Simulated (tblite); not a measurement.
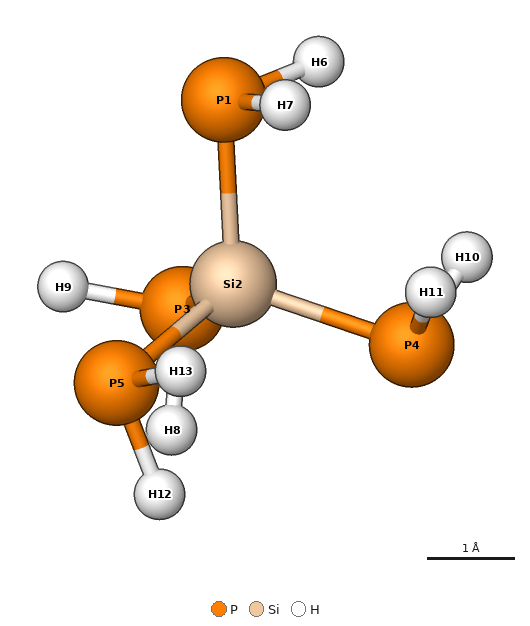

*The starting structure (ball-and-stick view, seen at a tilt; atoms are numbered from 1 in the order of the input).*

Bond lengths as drawn: H–P 1.41 to 1.42 Å and P–Si 2.18 to 2.21 Å.

SiP₄H₈: geometry relaxation

System: SiP₄H₈, SMILES P[Si](P)(P)P.
Method: GFN2-xTB geometry optimisation, gas phase (tblite 0.8.0).

### Input file
```
{"job": {"xc": "GFN2-xTB", "basis": "xTB", "kind": "relax"}, "charge": 0, "multiplicity": 1}
P     -0.745400     0.634700     1.976900
Si    -0.236600    -0.096500    -0.036400
P     -2.005100    -0.102400    -1.309200
P      1.306500     1.221000    -0.902100
P      0.571400    -2.145400     0.121700
H     -0.978700     1.989800     1.628000
H      0.560900     0.841500     2.454700
H     -1.475500    -0.861600    -2.369600
H     -2.680200    -1.186000    -0.698900
H      0.642700     2.443700    -0.671100
H      2.136100     1.309800     0.243900
H      1.099500    -2.229000    -1.192300
H      1.800100    -1.819000     0.736700
```

The first line tells a small driver script what to run in tblite; the rest is the geometry in Å.

Hardware: 1 CPU thread, shared host.

Launched with:
```bash
OMP_NUM_THREADS=1 python <driver script> task.json out
```

### The program's output
```
step      E/eV     max force
  0    -431.03798    1.774
  1    -431.19782    1.185
  2    -431.35843    0.551
  3    -431.38444    0.364
  4    -431.39811    0.201
  5    -431.40141    0.130
  6    -431.40524    0.116
  7    -431.40765    0.101
  8    -431.40927    0.109
  9    -431.40993    0.067
 10    -431.41037    0.046
 11    -431.41098    0.068
 12    -431.41195    0.126
 13    -431.41359    0.194
 14    -431.41611    0.220
 15    -431.41898    0.158
 16    -431.42088    0.076
 17    -431.42160    0.059
 18    -431.42201    0.077
 19    -431.42271    0.094
 20    -431.42389    0.096
 21    -431.42533    0.096
 22    -431.42620    0.064
 23    -431.42649    0.032
 24    -431.42649    0.032
 25    -431.42657    0.027
 26    -431.42696    0.035
 27    -431.42701    0.031
 28    -431.42709    0.013
 29    -431.42711    0.015
 30    -431.42715    0.018
 31    -431.42719    0.027
 32    -431.42725    0.027
 33    -431.42731    0.020
 34    -431.42735    0.016
 35    -431.42737    0.017
 36    -431.42741    0.025
 37    -431.42746    0.029
 38    -431.42754    0.025
 39    -431.42761    0.023
 40    -431.42766    0.019
 41    -431.42769    0.021
 42    -431.42773    0.024
 43    -431.42778    0.026
 44    -431.42782    0.022
 45    -431.42785    0.015
 46    -431.42787    0.013
 47    -431.42789    0.012
 48    -431.42791    0.014
 49    -431.42792    0.011
 50    -431.42793    0.012
 51    -431.42794    0.010
 52    -431.42795    0.011
 53    -431.42796    0.014
 54    -431.42797    0.012
 55    -431.42799    0.011
 56    -431.42800    0.010
 57    -431.42801    0.012
 58    -431.42802    0.017
 59    -431.42805    0.021
 60    -431.42810    0.020
 61    -431.42814    0.013
 62    -431.42816    0.013
 63    -431.42819    0.019
 64    -431.42822    0.020
 65    -431.42825    0.015
 66    -431.42827    0.008
 67    -431.42827    0.004
```

### Trajectory as extended XYZ (Å, eV, eV/Å), 12 frames, from step=0 to step=67
```
13
Properties=species:S:1:pos:R:3:forces:R:3 step=0 energy=-431.03798
P    -0.7454    0.6347    1.9769   -0.5160   0.6550   1.3730
Si   -0.2366   -0.0965   -0.0364    0.6620  -0.0140   0.2270
P    -2.0051   -0.1024   -1.3092   -1.4690  -0.2610  -0.9590
P     1.3065    1.2210   -0.9021    1.0370   1.1030  -0.5240
P     0.5714   -2.1454    0.1217    0.7840  -1.1300  -0.0010
H    -0.9787    1.9898    1.6280    0.2870  -0.6260   0.0690
H     0.5609    0.8415    2.4547   -0.3550   0.0400  -0.3580
H    -1.4755   -0.8616   -2.3696   -0.1110   0.1330   0.5040
H    -2.6802   -1.1860   -0.6989    0.4750   0.3780  -0.2710
H     0.6427    2.4437   -0.6711    0.2560  -0.4420   0.0630
H     2.1361    1.3098    0.2439   -0.5190  -0.0090  -0.3680
H     1.0995   -2.2290   -1.1923   -0.1340   0.2170   0.6190
H     1.8001   -1.8190    0.7367   -0.3970  -0.0450  -0.3750
13
Properties=species:S:1:pos:R:3:forces:R:3 step=6 energy=-431.40524
P    -0.7949    0.6424    2.0692    0.0110   0.0040  -0.0840
Si   -0.2195   -0.0943   -0.0299    0.0320  -0.0070   0.0050
P    -2.0806   -0.0773   -1.3563    0.0150  -0.0500   0.0160
P     1.3806    1.2767   -0.9703   -0.0850  -0.0120   0.0680
P     0.5893   -2.2338    0.1419    0.0540   0.0830  -0.0140
H    -0.9483    1.9543    1.6339    0.0060  -0.0910   0.0510
H     0.5309    0.8568    2.4270   -0.0700   0.0020  -0.0010
H    -1.4859   -0.8674   -2.3306   -0.0360   0.0340   0.0690
H    -2.6413   -1.1769   -0.7201    0.0690   0.0770  -0.0450
H     0.6654    2.4266   -0.6560    0.0800  -0.0260  -0.0280
H     2.0984    1.3234    0.2222   -0.0240   0.0390  -0.0950
H     1.1075   -2.2074   -1.1496   -0.0130   0.0000   0.1150
H     1.7940   -1.8227    0.7010   -0.0400  -0.0520  -0.0570
13
Properties=species:S:1:pos:R:3:forces:R:3 step=12 energy=-431.41195
P    -0.8030    0.6273    2.0621   -0.0170  -0.0290   0.0030
Si   -0.2101   -0.0931   -0.0285   -0.1230   0.0180  -0.0230
P    -2.0778   -0.0674   -1.3539    0.0870   0.0150   0.0640
P     1.3686    1.2710   -0.9769    0.0500   0.0290  -0.0710
P     0.5876   -2.2259    0.1509   -0.0140  -0.0300   0.0250
H    -0.9537    1.9390    1.6428   -0.0420  -0.0070   0.0040
H     0.5143    0.8535    2.4293    0.0000  -0.0230   0.0330
H    -1.4886   -0.8623   -2.3204    0.0110   0.0090  -0.0240
H    -2.6278   -1.1667   -0.7207   -0.0080   0.0090   0.0240
H     0.6807    2.4320   -0.6649   -0.0160   0.0240  -0.0270
H     2.0992    1.3339    0.2004    0.0420   0.0000  -0.0130
H     1.1078   -2.2076   -1.1320   -0.0040  -0.0170  -0.0280
H     1.7985   -1.8331    0.6939    0.0360   0.0010   0.0340
13
Properties=species:S:1:pos:R:3:forces:R:3 step=18 energy=-431.42201
P    -0.8384    0.5784    2.0642    0.0020  -0.0180  -0.0030
Si   -0.1955   -0.0786   -0.0256    0.0770  -0.0030  -0.0010
P    -2.0536   -0.0387   -1.3376   -0.0180   0.0220  -0.0100
P     1.3652    1.2817   -1.0296    0.0130  -0.0210  -0.0100
P     0.5938   -2.2184    0.1851   -0.0230   0.0070  -0.0090
H    -1.0170    1.8934    1.6683   -0.0060   0.0130   0.0340
H     0.4679    0.8121    2.4637   -0.0150   0.0250   0.0350
H    -1.4791   -0.8300   -2.3164   -0.0110  -0.0110   0.0080
H    -2.6062   -1.1282   -0.6909   -0.0170  -0.0140  -0.0220
H     0.7055    2.4625   -0.7232   -0.0250  -0.0290   0.0040
H     2.1372    1.3523    0.1204    0.0310   0.0140  -0.0070
H     1.0911   -2.2284   -1.1071    0.0140  -0.0280  -0.0120
H     1.8249   -1.8577    0.7110   -0.0210   0.0430  -0.0070
13
Properties=species:S:1:pos:R:3:forces:R:3 step=24 energy=-431.42649
P    -0.8519    0.5489    2.0604    0.0130   0.0020   0.0070
Si   -0.1665   -0.0709   -0.0293   -0.0300   0.0110  -0.0030
P    -2.0392   -0.0204   -1.3262   -0.0140   0.0040  -0.0220
P     1.3795    1.2838   -1.0615   -0.0110  -0.0260   0.0100
P     0.5919   -2.2140    0.1934   -0.0010  -0.0180   0.0040
H    -1.0535    1.8722    1.7045   -0.0070  -0.0050  -0.0020
H     0.4342    0.8068    2.5057    0.0080   0.0060   0.0180
H    -1.4834   -0.8180   -2.3090    0.0110   0.0040  -0.0240
H    -2.6046   -1.1110   -0.6920    0.0010   0.0110   0.0190
H     0.7028    2.4543   -0.7515    0.0080  -0.0100   0.0050
H     2.1756    1.3706    0.0720    0.0030   0.0210  -0.0060
H     1.0893   -2.2579   -1.0986    0.0120  -0.0050   0.0030
H     1.8212   -1.8439    0.7144    0.0080   0.0060  -0.0100
13
Properties=species:S:1:pos:R:3:forces:R:3 step=30 energy=-431.42715
P    -0.8497    0.5489    2.0649    0.0030  -0.0020   0.0010
Si   -0.1727   -0.0730   -0.0284    0.0000   0.0180   0.0040
P    -2.0420   -0.0195   -1.3326    0.0110   0.0070   0.0050
P     1.3773    1.2778   -1.0595   -0.0020  -0.0080   0.0020
P     0.5926   -2.2152    0.1934    0.0020  -0.0160   0.0030
H    -1.0554    1.8706    1.7047   -0.0020  -0.0060   0.0040
H     0.4365    0.8099    2.5102   -0.0010   0.0060  -0.0010
H    -1.4820   -0.8169   -2.3144   -0.0040  -0.0030  -0.0010
H    -2.6043   -1.1066   -0.6890   -0.0060   0.0030  -0.0090
H     0.7041    2.4502   -0.7514   -0.0070  -0.0040  -0.0060
H     2.1766    1.3753    0.0706    0.0000  -0.0040   0.0010
H     1.0924   -2.2599   -1.0976    0.0010  -0.0010  -0.0040
H     1.8221   -1.8412    0.7113    0.0030   0.0100   0.0010
13
Properties=species:S:1:pos:R:3:forces:R:3 step=36 energy=-431.42741
P    -0.8475    0.5466    2.0709    0.0040   0.0010   0.0000
Si   -0.1735   -0.0742   -0.0237    0.0030  -0.0240  -0.0080
P    -2.0378   -0.0152   -1.3348   -0.0030   0.0090   0.0030
P     1.3763    1.2714   -1.0581    0.0070  -0.0030  -0.0060
P     0.5960   -2.2180    0.1937   -0.0050   0.0110   0.0040
H    -1.0592    1.8666    1.7085   -0.0100  -0.0010   0.0020
H     0.4383    0.8165    2.5121    0.0020  -0.0020  -0.0010
H    -1.4839   -0.8168   -2.3166    0.0110   0.0030   0.0020
H    -2.6079   -1.0996   -0.6946   -0.0110   0.0010   0.0020
H     0.7005    2.4437   -0.7565   -0.0020   0.0020  -0.0020
H     2.1771    1.3750    0.0705   -0.0060   0.0000   0.0010
H     1.0942   -2.2621   -1.0982   -0.0010   0.0050   0.0020
H     1.8230   -1.8333    0.7092    0.0110  -0.0020   0.0020
13
Properties=species:S:1:pos:R:3:forces:R:3 step=42 energy=-431.42773
P    -0.8418    0.5420    2.0756   -0.0050  -0.0100  -0.0020
Si   -0.1733   -0.0814   -0.0216    0.0010   0.0200   0.0140
P    -2.0337   -0.0074   -1.3360   -0.0080  -0.0060  -0.0070
P     1.3772    1.2619   -1.0593   -0.0050   0.0040   0.0030
P     0.6024   -2.2202    0.1978    0.0130   0.0000   0.0010
H    -1.0713    1.8596    1.7149    0.0010  -0.0070  -0.0040
H     0.4427    0.8245    2.5128    0.0010   0.0020  -0.0100
H    -1.4797   -0.8125   -2.3157   -0.0010   0.0070   0.0070
H    -2.6207   -1.0870   -0.7020    0.0020   0.0080   0.0000
H     0.6959    2.4337   -0.7659    0.0060  -0.0050  -0.0060
H     2.1735    1.3739    0.0715   -0.0030   0.0010   0.0000
H     1.0946   -2.2610   -1.0969    0.0000  -0.0030   0.0060
H     1.8299   -1.8257    0.7070   -0.0010  -0.0110  -0.0030
13
Properties=species:S:1:pos:R:3:forces:R:3 step=48 energy=-431.42791
P    -0.8402    0.5368    2.0795   -0.0010   0.0010   0.0050
Si   -0.1740   -0.0817   -0.0179   -0.0070  -0.0040  -0.0110
P    -2.0328   -0.0018   -1.3372    0.0100   0.0020   0.0070
P     1.3770    1.2564   -1.0596    0.0000   0.0010   0.0020
P     0.6070   -2.2197    0.2011   -0.0020  -0.0040   0.0010
H    -1.0787    1.8520    1.7169   -0.0060  -0.0020  -0.0020
H     0.4447    0.8294    2.5083    0.0020  -0.0010  -0.0010
H    -1.4767   -0.8088   -2.3134   -0.0030   0.0000   0.0000
H    -2.6276   -1.0779   -0.7052    0.0040   0.0010   0.0020
H     0.6950    2.4289   -0.7736    0.0020   0.0060  -0.0040
H     2.1703    1.3739    0.0725    0.0020   0.0030   0.0020
H     1.0953   -2.2614   -1.0947    0.0000  -0.0020  -0.0010
H     1.8363   -1.8255    0.7055    0.0010  -0.0010   0.0010
13
Properties=species:S:1:pos:R:3:forces:R:3 step=54 energy=-431.42797
P    -0.8395    0.5343    2.0813    0.0030  -0.0010  -0.0020
Si   -0.1744   -0.0831   -0.0173    0.0110  -0.0030   0.0050
P    -2.0307    0.0010   -1.3364   -0.0050   0.0050  -0.0010
P     1.3769    1.2552   -1.0586    0.0060  -0.0020  -0.0030
P     0.6085   -2.2214    0.2022   -0.0080   0.0040  -0.0010
H    -1.0850    1.8480    1.7169   -0.0010  -0.0040   0.0020
H     0.4462    0.8312    2.5056   -0.0050   0.0040   0.0000
H    -1.4772   -0.8073   -2.3126    0.0000  -0.0030  -0.0040
H    -2.6281   -1.0735   -0.7048   -0.0010  -0.0030   0.0050
H     0.6961    2.4299   -0.7789   -0.0010   0.0010   0.0020
H     2.1696    1.3756    0.0736   -0.0020   0.0040   0.0010
H     1.0953   -2.2632   -1.0940    0.0010  -0.0030  -0.0030
H     1.8380   -1.8263    0.7052    0.0010   0.0010   0.0010
13
Properties=species:S:1:pos:R:3:forces:R:3 step=60 energy=-431.42810
P    -0.8368    0.5271    2.0819    0.0020  -0.0040  -0.0070
Si   -0.1688   -0.0846   -0.0175   -0.0120   0.0130  -0.0090
P    -2.0279    0.0057   -1.3343    0.0020  -0.0120   0.0000
P     1.3826    1.2545   -1.0588    0.0000   0.0100   0.0070
P     0.6076   -2.2235    0.2024    0.0140  -0.0020  -0.0030
H    -1.0979    1.8376    1.7181   -0.0040   0.0010  -0.0020
H     0.4460    0.8394    2.5018    0.0060   0.0040   0.0080
H    -1.4808   -0.8053   -2.3131   -0.0060   0.0040   0.0120
H    -2.6282   -1.0661   -0.6991    0.0060   0.0070  -0.0060
H     0.6987    2.4301   -0.7873   -0.0040  -0.0110  -0.0050
H     2.1681    1.3843    0.0771    0.0080  -0.0020   0.0020
H     1.0948   -2.2700   -1.0940   -0.0020   0.0000   0.0060
H     1.8382   -1.8288    0.7051   -0.0090  -0.0080  -0.0040
13
Properties=species:S:1:pos:R:3:forces:R:3 step=67 energy=-431.42827
P    -0.8300    0.5154    2.0814   -0.0010   0.0020   0.0030
Si   -0.1621   -0.0841   -0.0211    0.0030   0.0000   0.0000
P    -2.0249    0.0139   -1.3319    0.0030   0.0000   0.0010
P     1.3938    1.2541   -1.0573   -0.0010  -0.0030   0.0010
P     0.6073   -2.2259    0.2022   -0.0020   0.0000  -0.0020
H    -1.1211    1.8202    1.7199   -0.0010   0.0020  -0.0020
H     0.4468    0.8550    2.4993    0.0010   0.0020  -0.0010
H    -1.4871   -0.8025   -2.3103    0.0010  -0.0010  -0.0010
H    -2.6277   -1.0531   -0.6923   -0.0010   0.0000   0.0020
H     0.6982    2.4260   -0.8023    0.0000  -0.0010   0.0010
H     2.1691    1.3970    0.0845   -0.0020   0.0010   0.0010
H     1.0944   -2.2803   -1.0934    0.0000   0.0030  -0.0020
H     1.8389   -1.8353    0.7037    0.0000  -0.0030  -0.0010
```

### Summary

```csv
quantity,value
outcome,converged
total energy,−431.4283 eV
peak memory,0.18 GiB
```

Run time: the GFN2-xTB geometry optimisation behind this (13 atoms in its input) took 0.45 s of wall time on one thread of Arm Neoverse V2. The machine was shared, so the time is rough.
